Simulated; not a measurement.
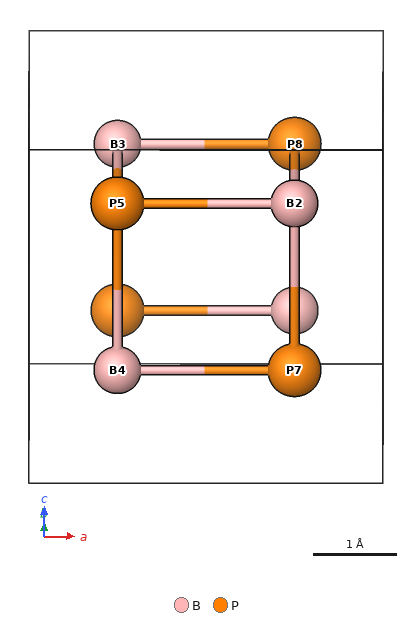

The structure (ball-and-stick view of the cell of the calculation, seen at an oblique angle; atoms are numbered from 1 in the order of the input). An atom can appear more than once, as a periodic image. Near neighbours in the periodic cell (some may lie outside the picture): B has 6 P at 2.16 Å; P has 6 B at 2.16 Å.

BP: single-point calculation

System: BP (Fm-3m, 8 atoms in the cell).
Method: DFT, r2SCAN+rVV10, plane waves, PAW, no spin polarisation.

The structure was built on a prototype by a generator. The geometry comes from this level: r2scan-rvv10. Figures and captions count atoms from 1; the log counts them from 0 in places.

Input
```yaml
crystal:
  lattice:
    - [4.3133010035, 0.0, 0.0]
    - [0.0, 4.3133010035, 0.0]
    - [0.0, 0.0, 4.3133010035]
  atoms:
    - { symbol: B, position: [0.75, 0.75, 0.25] }
    - { symbol: B, position: [0.75, 0.25, 0.75] }
    - { symbol: B, position: [0.25, 0.75, 0.75] }
    - { symbol: B, position: [0.25, 0.25, 0.25] }
    - { symbol: P, position: [0.25, 0.25, 0.75] }
    - { symbol: P, position: [0.25, 0.75, 0.25] }
    - { symbol: P, position: [0.75, 0.25, 0.25] }
    - { symbol: P, position: [0.75, 0.75, 0.75] }
kpoints:
  mp_grid: { grid: [6, 6, 6] }
  band_path:
    path:
      - [0.0, 0.0, 0.0]
      - [0.25, 1.0, 0.25]
      - [0.75, 0.75, 0.0]
      - [0.5, 0.5, 0.5]
      - [0.5, 1.0, 0.0]
    npoints: 1
hamiltonian:
  xc: r2scan
  dispersion: rvv10
scf:
  occupations: { method: fermi_dirac, width: 0.03 }
  n_extra_bands: 6
output:
  forces: true
  stress: true
  eigenvalues: true
```

Command:
```bash
dft run input.yaml --threads 4 --pin off --max-ram 4608MiB --backend cpu --events-out ev --progress --plain --runs-dir out
```

The program's output
```
scf.n_extra_bands = 6 over 16 filled bands (N_el = 32.0): the run solves 22 bands
Engine: dft, aarch64-unknown-linux-gnu
Pseudopotentials: kind: paw
Pseudopotential: B, paw, valence charge 3, recommended cutoff 500 eV (meta_gga), B.paw
Pseudopotential: P, paw, valence charge 5, recommended cutoff 500 eV (meta_gga), P.paw
Functional definition: r2SCAN+rVV10
  parameter k0 = 0.174
  parameter k1 = 0.065
  parameter a1 = 4.9479
  exchange = r2scan_x(k0 = k0, k1 = k1, a1 = a1)
  correlation = r2scan_c + rvv10(11.95, 0.0093)
Crystal: 8 atoms, lattice volume = 80.247 Å³
Basis set: ecut = 500 eV, 2007 PW (Γ), exchange–correlation on 144×144×144 points (64 copies of the dense FFT grid, shifted against one another)
Bands: 22, of which v1, the nominal top of the filled ones, is band 16 counted from 1 (15 counted from 0)
Symmetry: 192 space group operations
Space group: Fm-3m (ITA 225), of the structure as read, at distance tolerance 4.3e-5 Å
k-points: 20 of 216
Non-local potential: B, projectors of the file, l = 0: 2, l = 1: 2, l = 2: 1
Non-local potential: P, projectors of the file, l = 0: 2, l = 1: 2, l = 2: 2
PAW form: soft (Blöchl's): semilocal exchange-correlation on the pseudo side does not see the compensation charge
rVV10 density: all electrons in the spheres
PAW frozen core: B, regenerated for the run's functional (the file was generated under x = pbe(κ = 0.804, μ = 0.2195149727645171), c = pbe(β = 0.06672455060314922))
PAW frozen core: P, regenerated for the run's functional (the file was generated under x = pbe(κ = 0.804, μ = 0.2195149727645171), c = pbe(β = 0.06672455060314922))
PAW one-centre angular grid: B, 302 points (default); XC on 160 Gauss nodes
PAW one-centre angular grid: P, 302 points (default); XC on 160 Gauss nodes
Initial density: superposition of atomic densities (neutral atoms: chi_scale 0, normalization atom), corrected by the library's trained network
Initial wavefunctions: pseudopotential atomic-orbital guess
Functional: x = r2scan, c = r2scan + rvv10(b = 11.95, C = 0.0093); τ floored in thin density (d = 2e-4 eV/Å³)
SCF iter   1: F=—  HF=-3654.627029 eV  |F-HF|=—  |Δ(HF+E_count)|=         —  Δρ=3.79e-3  dr2=5.95e-3  dr2_τ=3.07e-1  ethr=1.77e-3  ⟨swp⟩=8.7  Hψ=2725  notcnv=0
preconditioner: auto → Kerker (q_TF=auto, 2.341 Å⁻¹)  [metal: Δε(μ)=0.063 eV  Ē_g=9.784 eV  σ=0.030 eV  W_gap=0.42  n_scr=18 (ndim 8)  ℏωp=23.4 eV  f_vac=0.000  D(μ)=4.98/eV (n_scr^D=56)]
SCF iter   2: F=—  HF=-3654.849806 eV  |F-HF|=—  |Δ(HF+E_count)|=   2.23e-1  Δρ=3.09e-3  dr2=3.51e-3  dr2_τ=1.88e-4  ethr=1.86e-5  ⟨swp⟩=2.4  Hψ=1057  notcnv=0  defer=16
SCF iter   3: F=—  HF=-3654.851573 eV  |F-HF|=—  |Δ(HF+E_count)|=   1.77e-3  Δρ=2.47e-4  dr2=2.62e-5  dr2_τ=3.29e-5  ethr=1.10e-5  ⟨swp⟩=2.0  Hψ=848  notcnv=0  defer=16
SCF iter   4: F=—  HF=-3654.851777 eV  |F-HF|=—  |Δ(HF+E_count)|=   2.04e-4  Δρ=9.58e-5  dr2=4.64e-6  dr2_τ=3.16e-6  ethr=8.19e-8  ⟨swp⟩=2.0  Hψ=743  notcnv=0  defer=16
SCF iter   5: F=—  HF=-3654.851785 eV  |F-HF|=—  |Δ(HF+E_count)|=   7.70e-6  Δρ=4.47e-5  dr2=7.89e-7  dr2_τ=6.95e-8  ethr=1.45e-8  ⟨swp⟩=2.0  Hψ=741  notcnv=0  defer=16
SCF iter   6: F=-3654.851786 eV  HF=-3654.851786 eV  |F-HF|=1.30e-7  |Δ(HF+E_count)|=   9.95e-7  Δρ=1.37e-5  dr2=8.83e-8  dr2_τ=3.69e-9  ethr=3.13e-10  ⟨swp⟩=4.4  Hψ=1820  notcnv=0
SCF 1 converged in 6 iterations: F = -3654.851786 eV  dr2 = 8.83e-8
  greatest PAW one-centre occupation: 0.792 electrons in one spin orbital (limit 2), on the P atom at site 7 (counted from 0), in its partial waves of l = 0
```

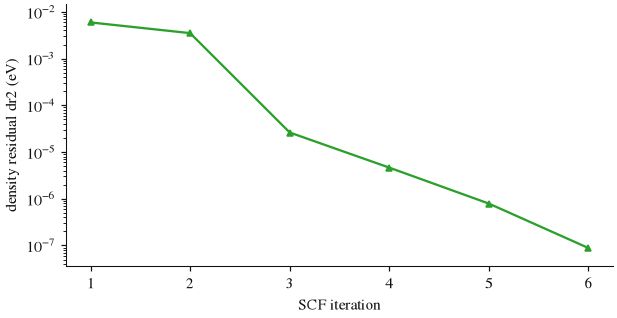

Convergence of the self-consistent field: density residual dr2 against the SCF iteration. The residual falls at every step.

```
NSCF: frozen V_eff on 5 k-points
SCF converged after 6 iterations
Free energy (F): -3654.851786 eV
Harris-Foulkes:  -3654.851786 eV  (|F-HF|=1.30e-7)
Internal energy: -3654.838735 eV  (E = F + TS)
E sigma→0 (E₀):  -3654.845261 eV
Entropy (-TS):   -0.013051 eV (-1.631 meV/atom)
Fermi energy:    11.837053 eV
--- Per-component energies (eV) ---
  E_band       = 153.876804
  E_kinetic    = 476.023558
  E_local      = -87.068652  (includes V_loc(G=0)·N_el)
  E_nonlocal   = 177.243595
  E_hartree    = 19.568405
  E_xc         = -359.050496
  E_vxc        = -430.572866  (∫ρ·V_xc dr)
  E_paw        = -2622.014493  (= ΣΔE_a)
  E_vpaw       = -41.546539  (= ΣTr[D̂ρ^β])
  E_aug_tail   = -0.000002  (compensation charges beyond the density's cutoff)
  E_vtau       = 20.659046  (kinetic-family band-sum trace: ∫τ·v_τ [+ j·A + Jᵃ·Aᵃ] dr)
  E_ewald      = -1259.103513
  E_core_change = -0.437137  (= ΣΔE_core)
  E_smearing   = -0.013051  (= −TS)
  E_closure    = -0.000000  (closes the sum)
  Σ components = -3654.851786   (vs F -3654.851786, Δ=0.00e0)
--- Forces (eV/Å), atoms counted from 1 ---
  atom   1  B     -0.00000000     0.00000000     0.00000000
  atom   2  B     -0.00000000     0.00000000     0.00000000
  atom   3  B     -0.00000000     0.00000000    -0.00000000
  atom   4  B     -0.00000000     0.00000000    -0.00000000
  atom   5  P     -0.00000000     0.00000000     0.00000000
  atom   6  P     -0.00000000     0.00000000     0.00000000
  atom   7  P      0.00000000     0.00000000     0.00000000
  atom   8  P      0.00000000     0.00000000     0.00000000
  max |Σ_I F_I| component: 2.66e-25 eV/Å
--- Stress (GPa, compression-positive) ---
        0.017867       0.000000      -0.000000
       -0.000000       0.017867      -0.000000
        0.000000       0.000000       0.017867
  P = ⅓ Tr σ = 0.0179 GPa (0.179 kbar)
--- Band table (eV; the first three rows and the last of 20) ---
  k-point 0: bands = ["-5.9800", "0.7084", "0.7084", "0.7084", "2.4221", "2.4221", "2.4221", "7.3923", "7.3923", "7.3923", "7.3923", "7.3923", "7.3923", "8.9209", "8.9209", "8.9209", "11.9436", "11.9436", "11.9436", "14.8456", "14.8456", "14.8456"]
  k-point 1: bands = ["-5.7707", "-0.8550", "0.8608", "0.8608", "2.6241", "2.6241", "4.3679", "6.0248", "6.0248", "6.7383", "6.7383", "7.5845", "7.5845", "9.0671", "10.6662", "10.6662", "11.3845", "11.3845", "11.5912", "15.0573", "15.9301", "15.9301"]
  k-point 2: bands = ["-5.1439", "-2.6608", "1.2577", "1.2577", "3.2225", "3.2225", "4.5648", "4.5648", "5.4410", "5.4410", "7.2901", "8.1523", "8.1523", "9.5220", "10.2222", "10.2222", "10.8031", "13.3014", "13.3014", "14.4820", "15.6852", "18.0303"]
  k-point 19: bands = ["-1.1935", "-1.1935", "-1.1935", "-1.1935", "0.6060", "0.6060", "0.6060", "0.6060", "12.6313", "12.6313", "12.6313", "12.6313", "12.6313", "12.6313", "12.6313", "12.6313", "13.1237", "13.1237", "13.1237", "13.1237", "13.1237", "13.1237"]
```

File bands.tsv
```
# k_distance	band_0	band_1	band_2	band_3	band_4	band_5	band_6	band_7	band_8	band_9	band_10	band_11	band_12	band_13	band_14	band_15	band_16	band_17	band_18	band_19	band_20	band_21
# fermi_ev = 11.837053
# lock_threshold_ev = 1e-6
# [0, 0, 0] at k_distance = 0.000000
# [0.25, 1, 0.25] at k_distance = 1.545064
# [0.75, 0.75, 0] at k_distance = 2.437106
# [0.5, 0.5, 0.5] at k_distance = 3.329149
# [0.5, 1, 0] at k_distance = 4.359192
# levels_relative_to = fermi_ev
# free_energy_ev = -3654.851786
# largest_residual_norms_ev = 3.025e-4 5.802e-4 5.957e-4 6.256e-4 1.544e-4 2.220e-4 7.363e-4 9.863e-4 9.079e-4 9.660e-4 8.634e-4 9.301e-4 1.179e-3 4.883e-4 1.231e-3 8.322e-4 5.578e-4 6.684e-4 5.750e-4 1.183e-3 1.680e-3 2.565e-3
0.000000	-17.817031	-11.128652	-11.128652	-11.128652	-9.414929	-9.414929	-9.414929	-4.444754	-4.444754	-4.444754	-4.444754	-4.444754	-4.444754	-2.916159	-2.916159	-2.916159	0.106584	0.106584	0.106584	3.008591	3.008591	3.008591
1.545064	-16.878596	-13.203278	-13.203278	-10.784184	-8.690330	-8.510436	-6.597563	-6.597563	-5.284527	-5.284527	-5.283579	-5.283579	-3.481029	-3.213791	-2.182722	-0.252054	0.373012	0.373012	1.023851	4.146264	5.715650	5.715650
2.437106	-16.878596	-13.203278	-13.203278	-10.784184	-8.690330	-8.510436	-6.597563	-6.597563	-5.284527	-5.284527	-5.283579	-5.283579	-3.481029	-3.213791	-2.182722	-0.252054	0.373012	0.373012	1.023851	4.146264	5.715650	5.715650
3.329149	-13.030582	-13.030582	-13.030582	-13.030582	-11.231072	-11.231072	-11.231072	-11.231072	0.794202	0.794202	0.794202	0.794202	0.794202	0.794202	0.794202	0.794202	1.286630	1.286630	1.286630	1.286630	1.286630	1.286630
4.359192	-15.940789	-15.940789	-10.285816	-10.285816	-7.929927	-7.929927	-7.648693	-7.648693	-7.648693	-7.648693	-2.775419	-2.775419	-2.775419	-2.775419	-2.001560	-2.001560	-0.854962	-0.854962	3.976070	3.976070	4.864935	4.864935
```

Key numbers

| quantity | value |
| --- | --- |
| outcome | converged |
| space group (tolerance 0.01 Å) | Fm-3m (225) |
| electrons treated | 32 |
| free energy | −3654.8518 eV |
| Fermi energy | 11.837 eV |
| band gap | none (metallic) |
| pressure | 0.02 GPa |
| largest force (length of the vector) | under 0.001 eV/Å |
| hardware | 4 threads of Arm Neoverse V1, 24 GiB of memory available, shared host |
| wall time | 3.2 s (CPU time 12 s) |
| peak memory | 0.59 GiB |
